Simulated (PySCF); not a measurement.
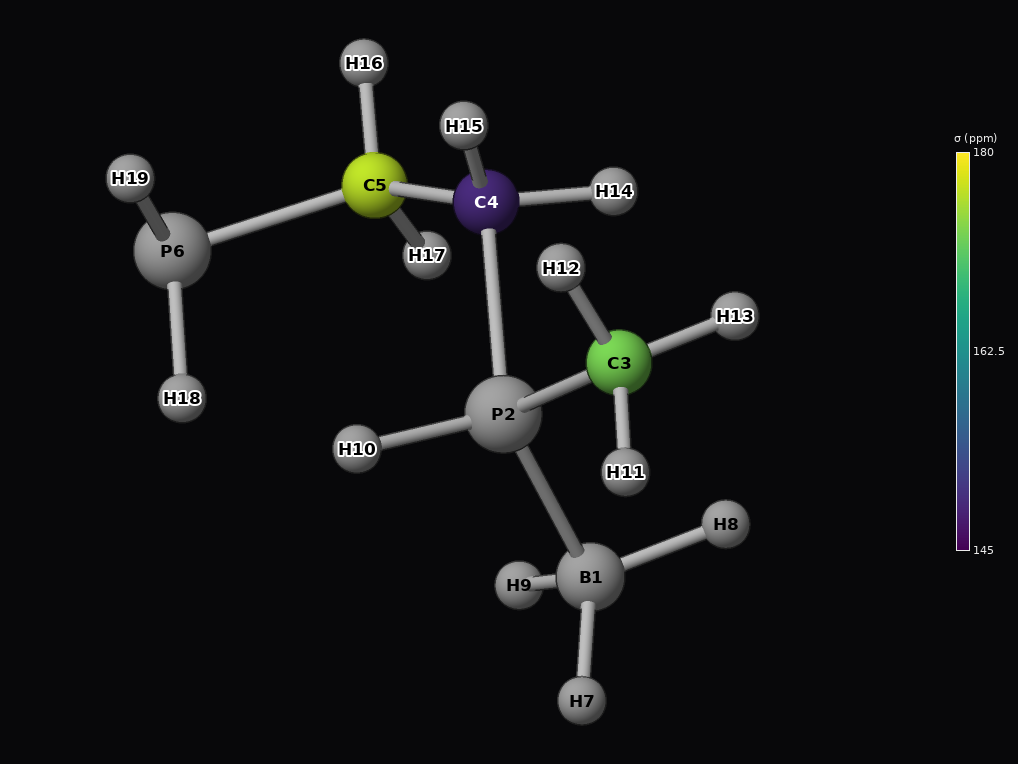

Atoms are coloured by their isotropic NMR shieldings (C only, the others grey). Geometry: a frame of a GFN2-xTB molecular-dynamics simulation, not a minimum. Level of theory: GIAO PBE0/pcSseg-1 NMR shielding, non-relativistic, gas phase (PySCF 2.14.0).

Give the isotropic NMR shieldings of the C atoms atom by atom.

```json
{"atom": "C3", "σ (ppm)": "172.9"}
{"atom": "C4", "σ (ppm)": "149.1"}
{"atom": "C5", "σ (ppm)": "176.3"}
```

The PBE0/pcSseg-1 NMR shielding run behind this (19 atoms in its input) took 71 s on one thread (processor not recorded).
